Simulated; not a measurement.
## Electronic structure of CH3OS···F in real space

Input file:

```
crystal:
  periodic: [false, false, false]
  atoms:
    - {symbol: H, position_ang: [-0.485088, -1.254313, -0.123937]}
    - {symbol: S, position_ang: [0.990660, -1.063122, -0.492832]}
    - {symbol: C, position_ang: [0.792997, 0.563424, -0.103419]}
    - {symbol: H, position_ang: [1.658694, 1.221721, -0.207429]}
    - {symbol: O, position_ang: [-0.272334, 1.090033, 0.299662]}
    - {symbol: H, position_ang: [-1.079678, 0.250508, 0.350228]}
    - {symbol: F, position_ang: [-1.605251, -0.808251, 0.277726]}
basis:
  gaussian: {orbitals: def2-TZVPP}
hamiltonian: {xc: pbe0, dispersion: d4}
output: {orbitals: {seedname: orbitals}}
```

Launched as:

```sh
dft run in.yaml --threads 2 --pin off --events-out ev --progress --plain --max-ram 4352MiB
```

A transition-state structure; geometry: PBE0-D4/def2-TZVP.

Computed with RKS PBE0-D4/def2-TZVPP.

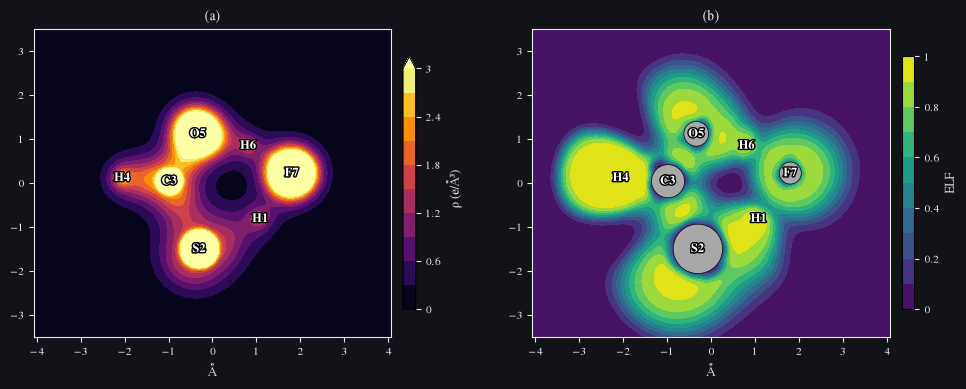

Figure 1. (a) electron density; (b) electron localisation function on the molecular plane. Grey discs cover the atomic cores in the ELF map.

**Read the bonding off the picture.**

The plane passes through H, S, C, O and F nuclei.
F7···H6 (1.18 Å): the density falls to about 1.1 e/Å³ on the way; the ELF peaks at about 0.85 between the atoms.
C–O (1.25 Å): ρ at the midpoint is about 3 e/Å³; the ELF peaks at about 0.85 between the atoms (a polar covalent bond).
C–S (1.68 Å): ρ at the midpoint is about 1.5 e/Å³; the ELF peaks at about 0.95 between the atoms: a covalent bond.
C–H (1.09 Å): ρ at the midpoint is about 2.1 e/Å³; the ELF climbs to about 1 towards the hydrogen, as it does in any bond to H (an ordinary covalent bond to hydrogen).
O–H (1.17 Å): ρ at the midpoint is about 2.6 e/Å³; the ELF peaks at about 0.90 between the atoms.
The ELF also peaks beside S2 and O5, away from the bonds: lone-pair regions.

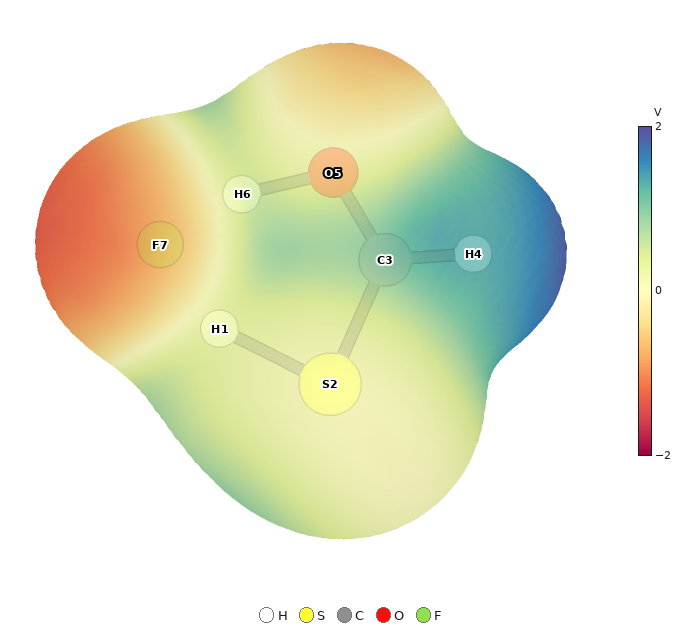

Figure 2. The molecular electrostatic potential painted on the density surface at 0.002 e/bohr³, seen at a tilt; the colour scale runs from red (negative) to blue (positive).

**Which sites attract a positive test charge, and which a negative one?**

A positive charge is drawn to the negative regions and a negative charge to the positive ones. The most negative region (about −1.3 V) lies over F7, the most positive (about +1.9 V) over H4.

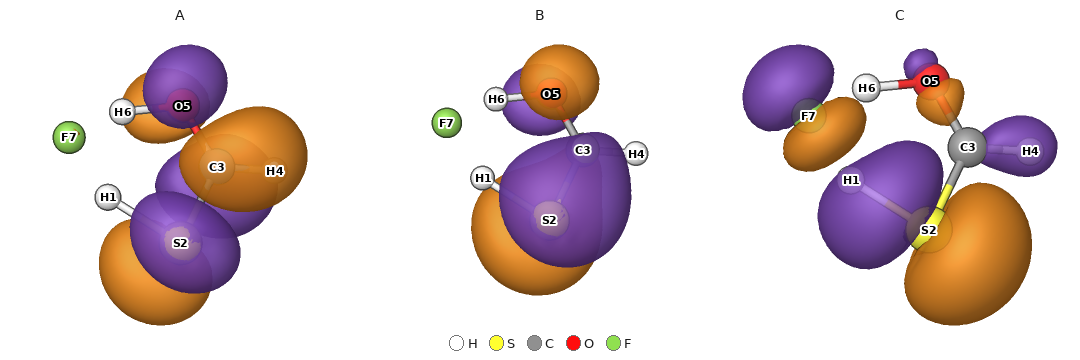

Figure 3. Three frontier orbitals at ±0.1 Å⁻³ᐟ² (orange and purple are the two phases), in no order.

**Which picture is the HOMO−1, the HOMO and the LUMO?**

C is the HOMO−1 (−8.88 eV). By Hirshfeld shares it lies mainly on S2 (about 55 %), F7 (about 25 %) and H1 (about 10 %); it is symmetric in the molecular plane (an in-plane orbital: σ, lone-pair or in-plane π type). B is the HOMO (−8.53 eV). It lies mainly on S2 (about 70 %), O5 (about 15 %) and C3 (about 10 %); it changes sign across the molecular plane (π type); π-antibonding (a node) across C3–O5. A is the LUMO (−2.06 eV). By Hirshfeld shares it lies mainly on C3 (about 45 %), S2 (about 30 %) and O5 (about 20 %); it changes sign across the molecular plane (π type); π-antibonding (a node) across S2–C3 and C3–O5.

**What is the HOMO–LUMO gap?**

6.47 eV between the orbital energies.

Time and hardware: the PBE0-D4/def2-TZVPP run behind this (7 atoms in its input) took 1.9 s on 2 threads of Arm Neoverse V2. The host was shared, and the program was a development build.
